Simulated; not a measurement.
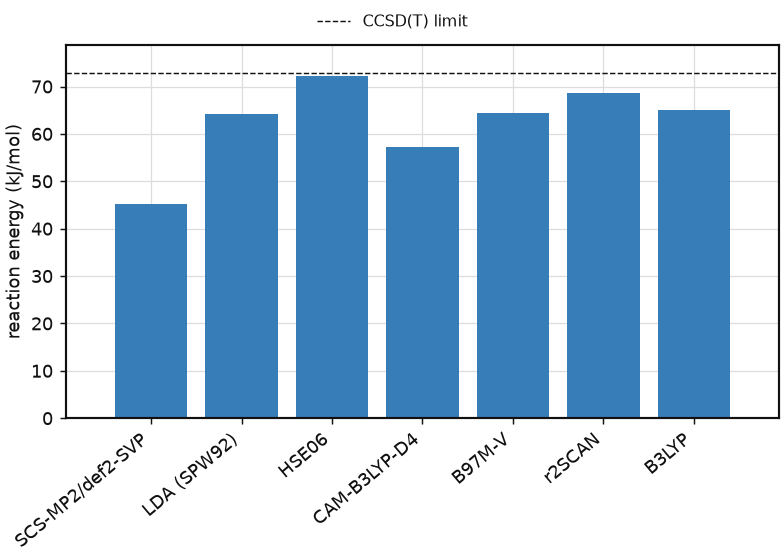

Electronic reaction energy of CH₇BGeO (B[CH](O)[GeH3]) + BH₃O (BO) → CH₆B₂O₂ (BOC(B)O) + GeH₄ ([GeH4]) (SMILES in brackets) at several levels (functionals in def2-TZVPP unless a basis is named), isolated molecules at PBE0-D4 triple-zeta geometries, minima by their frequencies, no zero-point or thermal terms. The line is frozen-core CCSD(T) at the basis limit (MP2 extrapolated from triple and quadruple zeta, plus CCSD(T) less MP2 in a smaller set). No dispersion term is added to HSE06, r2SCAN and B3LYP. The distance of SCS-MP2/def2-SVP to the limit includes basis error.

Question: What range do the values span, the line included?

Answer: From 45.2 kJ/mol (SCS-MP2/def2-SVP) to 72.9 kJ/mol (CCSD(T) limit).

Question: Give the values.

Answer:
| level | kJ/mol | less CCSD(T) limit |
| --- | --- | --- |
| SCS-MP2/def2-SVP | 45.2 | −27.8 |
| LDA (SPW92) | 64.3 | −8.7 |
| HSE06 | 72.3 | −0.6 |
| CAM-B3LYP-D4 | 57.3 | −15.6 |
| B97M-V | 64.3 | −8.6 |
| r2SCAN | 68.6 | −4.3 |
| B3LYP | 65.1 | −7.9 |
| CCSD(T) limit | 72.9 | 0.0 |

Note: no scalar relativity up to krypton; outer-core shells are correlated without core-valence functions, which makes the correlated values less sure; one conformer of each flexible molecule.
